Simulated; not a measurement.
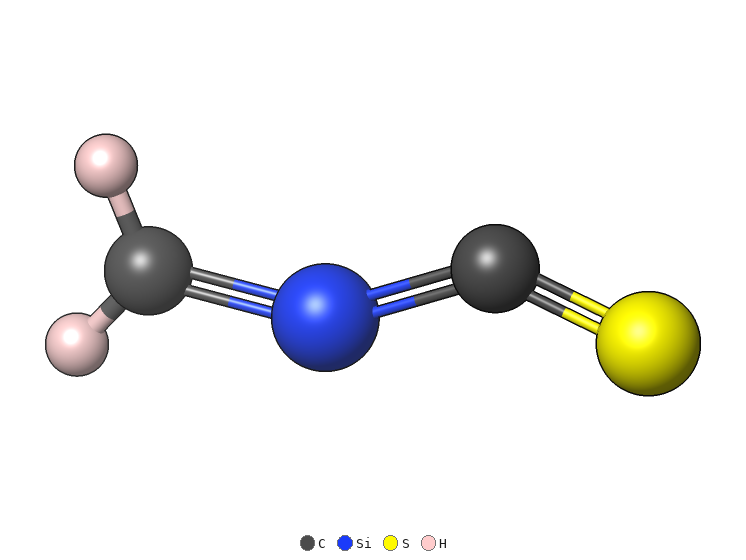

Starting geometry of the run.

Input:

```yaml
crystal:
  periodic: [false, false, false]
  atoms:
    - {symbol: C, position_ang: [-0.643150, 1.309000, -0.274670]}
    - {symbol: Si, position_ang: [-0.078570, -0.261840, 0.269360]}
    - {symbol: C, position_ang: [1.076240, -1.628000, 0.106740]}
    - {symbol: S, position_ang: [1.306870, -3.049100, 0.815460]}
    - {symbol: H, position_ang: [-0.171500, 1.829340, -1.091470]}
    - {symbol: H, position_ang: [-1.489890, 1.800610, 0.174580]}
basis:
  gaussian: {orbitals: def2-TZVP}
hamiltonian: {xc: pbe0, dispersion: d4}
relax: {f_tol: 0.005, max_steps: 200}
```

It was started with:

```sh
dft run in.yaml --threads 2 --pin off --events-out ev --progress --plain --max-ram 4352MiB
```

Result (its end):

```
mean field -20807.64296977 eV, -764.6667752120 hartree, gradient 3.1e-5 eV, S^2 0.000000; 1 other end points of the search recorded, 0 dependent functions left out
the calculation of the forces begins
reference -20807.64299601 eV, -764.6667761764 hartree; 22, 22 occupied and 126, 126 virtual orbitals, 987 factors
Total energy: -20807.78114368 eV, -764.6718530096 hartree
Atom 0 at    -0.509539     0.987960    -0.194614 Å, force     0.001676     0.000351    -0.002177 eV/Å
Atom 1 at    -0.749575    -0.227603     1.072647 Å, force     0.000574    -0.001723     0.000546 eV/Å
Atom 2 at     0.565754    -1.278628     0.362994 Å, force    -0.002611     0.002630     0.001178 eV/Å
Atom 3 at     1.614384    -2.319761    -0.038610 Å, force     0.001445    -0.001312    -0.000718 eV/Å
Atom 4 at     0.203424     0.951656    -1.010340 Å, force     0.000873    -0.001333    -0.000085 eV/Å
Atom 5 at    -1.124449     1.886386    -0.192077 Å, force    -0.001957     0.001388     0.001255 eV/Å
Dipole moment:     0.290172    -0.187726    -0.192237 e Å
```

Run time: the PBE0-D4/def2-TZVP relaxation behind this (6 atoms in its input) needed 53 s (wall time) on 2 threads of Arm Neoverse V1. The host was shared with other jobs. The program was a development build.
